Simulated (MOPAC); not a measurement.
# Frequency calculation, with input and output: SiH₂O₂F₂ (part 1 of 2)

System: SiH₂O₂F₂, SMILES O[Si](O)(F)F.
Method: PM6, closed shell (MOPAC 23.2.5).

The geometry was optimised with PM6.

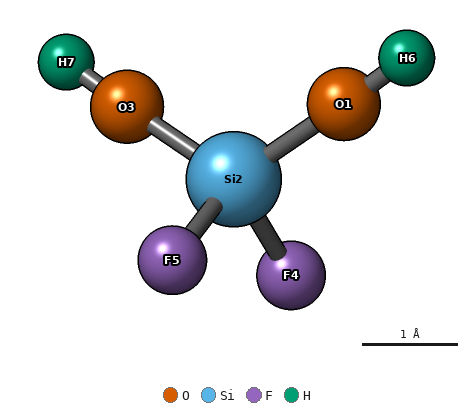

Fig. 1: The structure (ball-and-stick view, seen at a tilt; atoms are numbered from 1 in the order of the input).

**The input (run.mop)**
```
pm6 thermo(298,398,100) charge=0 force aux(precision=9) threads=1

O[Si](O)(F)F
O     -1.148475 +1     0.476896 +1     0.708391 +1
Si    -0.007985 +1    -0.023817 +1    -0.181822 +1
O      1.309219 +1    -0.446902 +1     0.473853 +1
F     -0.542962 +1    -1.239191 +1    -1.001410 +1
F      0.315113 +1     1.098580 +1    -1.216651 +1
H     -1.795616 +1     0.764330 +1     1.249578 +1
H      2.064587 +1    -0.686489 +1     0.881617 +1
```

Machine: 1 thread of Arm Neoverse N1, 54 GiB of memory available, shared host.

Launched with:
```bash
mopac run.mop
```

**Output**
```
MOPAC v23.2.5
PM6 CALCULATION RESULTS

 *  PM6        - The PM6 Hamiltonian to be used
 *
 *
 *
 *                 CHARGE ON SYSTEM = 0
 *
 *
 *
 *  FORCE      - FORCE CALCULATION SPECIFIED
 *  THREADS=1  - MULTI-THREADING NOT USED
 *  AUX        - OUTPUT AUXILIARY INFORMATION
 *  THERMO     - THERMODYNAMIC QUANTITIES TO BE CALCULATED
pm6 thermo(298,398,100) charge=0 force aux(precision=9) threads=1

 O[Si](O)(F)F
   ATOM   CHEMICAL          X               Y               Z
  NUMBER   SYMBOL      (ANGSTROMS)     (ANGSTROMS)     (ANGSTROMS)

     1       O         -1.14847500  *   0.47689600  *   0.70839100  *
     2      Si         -0.00798500  *  -0.02381700  *  -0.18182200  *
     3       O          1.30921900  *  -0.44690200  *   0.47385300  *
     4       F         -0.54296200  *  -1.23919100  *  -1.00141000  *
     5       F          0.31511300  *   1.09858000  *  -1.21665100  *
     6       H         -1.79561600  *   0.76433000  *   1.24957800  *
     7       H          2.06458700  *  -0.68648900  *   0.88161700  *

          CARTESIAN COORDINATES

    NO.       ATOM           X           Y           Z

     1         O         -1.1485      0.4769      0.7084
     2        Si         -0.0080     -0.0238     -0.1818
     3         O          1.3092     -0.4469      0.4739
     4         F         -0.5430     -1.2392     -1.0014
     5         F          0.3151      1.0986     -1.2167
     6         H         -1.7956      0.7643      1.2496
     7         H          2.0646     -0.6865      0.8816

           Empirical Formula: H2 O2 Si F2  =     7 atoms

      MOLECULAR POINT GROUP   :   C2v

      RHF CALCULATION, NO. OF DOUBLY OCCUPIED LEVELS = 16

          HEAT OF FORMATION =    -347.882338 KCALS/MOLE

          CARTESIAN COORDINATE DERIVATIVES

   NUMBER  ATOM         X            Y            Z

     1       O      0.005426     0.005777    -0.004640
     2      Si     -0.003977     0.008197     0.005790
     3       O      0.010697    -0.003951     0.001546
     4       F      0.003687    -0.003255     0.001963
     5       F     -0.002362    -0.000208    -0.001358
     6       H     -0.005987    -0.005058    -0.000785
     7       H     -0.007484    -0.001501    -0.002516

 DIPOLE           X         Y         Z       TOTAL
 POINT-CHG.    -1.704     2.883    -0.000     3.349
 HYBRID        -0.016     0.027     0.000     0.032
 SUM           -1.721     2.910     0.000     3.381

          GRADIENT NORM =   0.02226

          MOLECULAR WEIGHT =  100.10

          ROTATIONAL CONSTANTS IN CM(-1)

          A =    0.14725585   B =    0.14123921   C =    0.13641644

           PRINCIPAL MOMENTS OF INERTIA IN UNITS OF 10**(-40)*GRAM-CM**2

          A =      190.0960   B =      198.1939   C =      205.2007

          ORIENTATION OF MOLECULE IN FORCE CALCULATION

    NO.       ATOM         X         Y         Z

     1          O      -1.5719    0.0692    0.0000
     2         Si      -0.0409    0.0692    0.0000
     3          O       0.6975    1.4104    0.0000
     4          F       0.4346   -0.7353    1.2497
     5          F       0.4344   -0.7351   -1.2498
     6          H      -2.4626    0.0979    0.0000
     7          H       1.1014    2.2048   -0.0001

    FIRST DERIVATIVES WILL BE USED IN THE CALCULATION OF SECOND DERIVATIVES

          ESTIMATED TIME TO COMPLETE CALCULATION =        0.00 SECONDS

    FOR POINT-GROUP C2v  THERE ARE   4 UNIQUE SYMMETRY FUNCTIONS.

 STEP:   1 TIME =     0.01 SECS, INTEGRAL =      0.01 TIME LEFT: 172799.99
 STEP:   2 TIME =     0.00 SECS, INTEGRAL =      0.01 TIME LEFT: 172799.99
 STEP:   3 TIME =     0.01 SECS, INTEGRAL =      0.02 TIME LEFT: 172799.98
 STEP:   4 TIME =     0.01 SECS, INTEGRAL =      0.02 TIME LEFT: 172799.98
 STEP:   5 TIME =     0.01 SECS, INTEGRAL =      0.03 TIME LEFT: 172799.97
 STEP:   6 TIME =     0.01 SECS, INTEGRAL =      0.04 TIME LEFT: 172799.96
 STEP:   7                       INTEGRAL =      0.04 TIME LEFT: 172799.96
 STEP:   8                       INTEGRAL =      0.04 TIME LEFT: 172799.96
 STEP:   9                       INTEGRAL =      0.04 TIME LEFT: 172799.96
 STEP:  10 TIME =     0.01 SECS, INTEGRAL =      0.05 TIME LEFT: 172799.95
 STEP:  11 TIME =     0.01 SECS, INTEGRAL =      0.05 TIME LEFT: 172799.95
 STEP:  12 TIME =     0.01 SECS, INTEGRAL =      0.06 TIME LEFT: 172799.94
 STEP:  13                       INTEGRAL =      0.06 TIME LEFT: 172799.94
 STEP:  14                       INTEGRAL =      0.06 TIME LEFT: 172799.94
 STEP:  15                       INTEGRAL =      0.06 TIME LEFT: 172799.94
 STEP:  16 TIME =     0.01 SECS, INTEGRAL =      0.07 TIME LEFT: 172799.93
 STEP:  17 TIME =     0.01 SECS, INTEGRAL =      0.08 TIME LEFT: 172799.92
 STEP:  18 TIME =     0.01 SECS, INTEGRAL =      0.09 TIME LEFT: 172799.91
 STEP:  19                       INTEGRAL =      0.09 TIME LEFT: 172799.91
 STEP:  20                       INTEGRAL =      0.09 TIME LEFT: 172799.91
 STEP:  21                       INTEGRAL =      0.09 TIME LEFT: 172799.91

(To convert to Hartree/Bohr^2, multiply by (10^(-21) x N x a0^2)/(4.184 x 627.51) =  0.0642)

           FORCE MATRIX IN MILLIDYNES/ANGSTROM

                  O  1      Si  2       O  3       F  4       F  5       H  6
 ------------------------------------------------------------------------------
     O    1   5.832058
    Si    2   3.279588  11.050647
     O    3   0.290282   3.279712   5.832058
     F    4   0.261220   3.470516   0.261782   3.580005
     F    5   0.261645   3.470067   0.261552   0.247349   3.580005
     H    6   2.464458   0.863617   0.063327   0.053305   0.053323   3.268128
     H    7   0.063274   0.863783   2.464309   0.053214   0.053336   0.028286

                  H  7
 ------------------
     H    7   3.268128

          HEAT OF FORMATION =    -347.882338 KCALS/MOLE

          ZERO POINT ENERGY      16.402 KCAL/MOL

           NORMAL COORDINATE ANALYSIS (Total motion = 1 Angstrom)

   Root No.       1         2         3         4         5         6         7         8

                 1 A1      1 A2      2 A1      1 B1      1 B2      2 B2      2 A2      2 B1

                 218.0     233.5     272.6     275.1     286.5     538.5     560.4     590.9

           1    0.0213   -0.0001   -0.0591   -0.0000    0.1192   -0.0036   -0.0000   -0.0000
           2   -0.1418    0.0001   -0.1157    0.0001   -0.0788   -0.0442    0.0000    0.0000
           3   -0.0001   -0.1660   -0.0000   -0.1087   -0.0001   -0.0000   -0.0375   -0.0447
           4    0.0149   -0.0000   -0.0441    0.0000    0.0860    0.0093    0.0000    0.0000
           5   -0.0252   -0.0000    0.0746   -0.0001    0.0509    0.0055    0.0000   -0.0000
           6   -0.0000    0.0000    0.0001    0.0892    0.0000    0.0000    0.0000    0.0054
           7    0.1140   -0.0000    0.1298   -0.0001   -0.0115   -0.0404    0.0000   -0.0000
           8   -0.0871   -0.0001   -0.0040    0.0001    0.1425    0.0182   -0.0000    0.0001
           9   -0.0002    0.1660    0.0000   -0.1087    0.0001    0.0000    0.0375   -0.0447
          10   -0.0713    0.1399   -0.0017    0.0502   -0.1100    0.0007   -0.0058    0.0040
          11    0.1207    0.0827    0.0029   -0.0849   -0.0650    0.0004   -0.0034   -0.0067
          12    0.1468    0.0000   -0.0885    0.0382   -0.0000   -0.0000   -0.0000    0.0104
          13   -0.0715   -0.1398   -0.0017   -0.0501   -0.1101    0.0007    0.0058   -0.0040
          14    0.1210   -0.0827    0.0028    0.0848   -0.0651    0.0004    0.0034    0.0067
          15   -0.1465   -0.0000    0.0884    0.0385   -0.0000   -0.0000    0.0000    0.0104
          16    0.0184   -0.0001   -0.0617   -0.0001    0.1115    0.0125    0.0002    0.0002
          17   -0.1378    0.0000   -0.2301    0.0002   -0.1403    0.4493   -0.0005   -0.0005
          18   -0.0001   -0.1715   -0.0001   -0.2409   -0.0001    0.0005    0.4558    0.4396
          19    0.1118   -0.0001    0.2313   -0.0001   -0.0691    0.3996   -0.0002    0.0002
          20   -0.0826   -0.0001   -0.0569    0.0003    0.1654   -0.2057    0.0005   -0.0005
          21   -0.0002    0.1715   -0.0001   -0.2409    0.0001   -0.0004   -0.4558    0.4396

   Root No.       9        10        11        12        13        14        15

                 3 A1      4 A1      3 B1      5 A1      3 B2      4 B2      6 A1

                 603.0     638.4     769.2     818.8     891.1    2382.7    2395.2

           1   -0.0023    0.1638   -0.0000    0.1674   -0.2021   -0.0236   -0.0240
           2   -0.0393    0.0081    0.0001   -0.0177   -0.0032    0.0008    0.0003
           3   -0.0000    0.0000   -0.0276   -0.0001    0.0000    0.0000    0.0000
           4   -0.0012    0.0201    0.0001   -0.1136    0.2043   -0.0053   -0.0022
           5    0.0020   -0.0340   -0.0004    0.1922    0.1208   -0.0031    0.0038
           6    0.0000   -0.0000    0.3215    0.0003    0.0001   -0.0000    0.0000
           7    0.0356   -0.0861    0.0000   -0.0652   -0.1003   -0.0107    0.0114
           8   -0.0170   -0.1396    0.0000   -0.1552   -0.1755   -0.0211    0.0212
           9   -0.0000    0.0000   -0.0276   -0.0002   -0.0001   -0.0000    0.0000
          10   -0.0030   -0.0513   -0.0765    0.0404   -0.0166    0.0001    0.0002
          11    0.0050    0.0868    0.1296   -0.0684   -0.0098    0.0001   -0.0004
          12   -0.0150   -0.1205   -0.2167    0.0751   -0.0000    0.0000    0.0005
          13   -0.0030   -0.0513    0.0763    0.0404   -0.0165    0.0001    0.0002
          14    0.0050    0.0868   -0.1291   -0.0683   -0.0098    0.0000   -0.0004
          15    0.0150    0.1205   -0.2171   -0.0752   -0.0000    0.0000   -0.0005
          16    0.0094    0.1393    0.0000    0.1041   -0.1196    0.4730    0.4730
          17    0.4432   -0.0769   -0.0000    0.0377   -0.1062   -0.0128   -0.0115
          18    0.0005   -0.0000    0.0478   -0.0001   -0.0001   -0.0002   -0.0002
          19   -0.3928    0.0002    0.0001   -0.0832   -0.1507    0.2168   -0.2180
          20    0.2055   -0.1591   -0.0001   -0.0730   -0.0535    0.4206   -0.4199
          21    0.0004    0.0000    0.0478   -0.0001    0.0001    0.0004   -0.0004

           MASS-WEIGHTED COORDINATE ANALYSIS (NORMAL COORDINATES)

   Root No.       1         2         3         4         5         6         7         8

                 1 A1      1 A2      2 A1      1 B1      1 B2      2 B2      2 A2      2 B1

                 218.0     233.5     272.6     275.1     286.5     538.5     560.4     590.9

           1    0.0564   -0.0002   -0.2191   -0.0002    0.3747   -0.0208   -0.0001   -0.0001
           2   -0.3751    0.0002   -0.4291    0.0004   -0.2477   -0.2569    0.0003    0.0003
           3   -0.0003   -0.4762   -0.0002   -0.4065   -0.0002   -0.0003   -0.2199   -0.2637
           4    0.0521   -0.0000   -0.2168    0.0002    0.3582    0.0718    0.0000    0.0000
           5   -0.0882   -0.0000    0.3668   -0.0005    0.2117    0.0424    0.0000   -0.0000
           6   -0.0001    0.0000    0.0005    0.4422    0.0001    0.0000    0.0000    0.0418
           7    0.3014   -0.0001    0.4815   -0.0002   -0.0363   -0.2351    0.0001   -0.0001
           8   -0.2303   -0.0004   -0.0150    0.0005    0.4477    0.1057   -0.0003    0.0003
           9   -0.0004    0.4762    0.0000   -0.4065    0.0003    0.0002    0.2199   -0.2636
          10   -0.2056    0.4374   -0.0068    0.2045   -0.3767    0.0045   -0.0371    0.0255
          11    0.3478    0.2585    0.0117   -0.3460   -0.2226    0.0026   -0.0219   -0.0432
          12    0.4231    0.0001   -0.3577    0.1558   -0.0001   -0.0000   -0.0000    0.0667
          13   -0.2061   -0.4371   -0.0068   -0.2043   -0.3771    0.0045    0.0371   -0.0255
          14    0.3488   -0.2583    0.0114    0.3457   -0.2229    0.0026    0.0219    0.0431
          15   -0.4222   -0.0001    0.3573    0.1568   -0.0001   -0.0000    0.0000    0.0668
          16    0.0122   -0.0001   -0.0574   -0.0001    0.0880    0.0183    0.0003    0.0003
          17   -0.0915    0.0000   -0.2142    0.0002   -0.1107    0.6555   -0.0007   -0.0007
          18   -0.0001   -0.1235   -0.0001   -0.2261   -0.0001    0.0007    0.6707    0.6501
          19    0.0742   -0.0001    0.2153   -0.0001   -0.0545    0.5831   -0.0003    0.0003
          20   -0.0548   -0.0001   -0.0530    0.0003    0.1304   -0.3001    0.0008   -0.0007
          21   -0.0001    0.1235   -0.0001   -0.2261    0.0001   -0.0006   -0.6707    0.6501

   Root No.       9        10        11        12        13        14        15

                 3 A1      4 A1      3 B1      5 A1      3 B2      4 B2      6 A1

                 603.0     638.4     769.2     818.8     891.1    2382.7    2395.2
```

Time and hardware: the MOPAC run behind this (7 atoms in its input) needed 0.12 s (wall time) on one thread of Arm Neoverse N1. The machine was shared with other jobs.
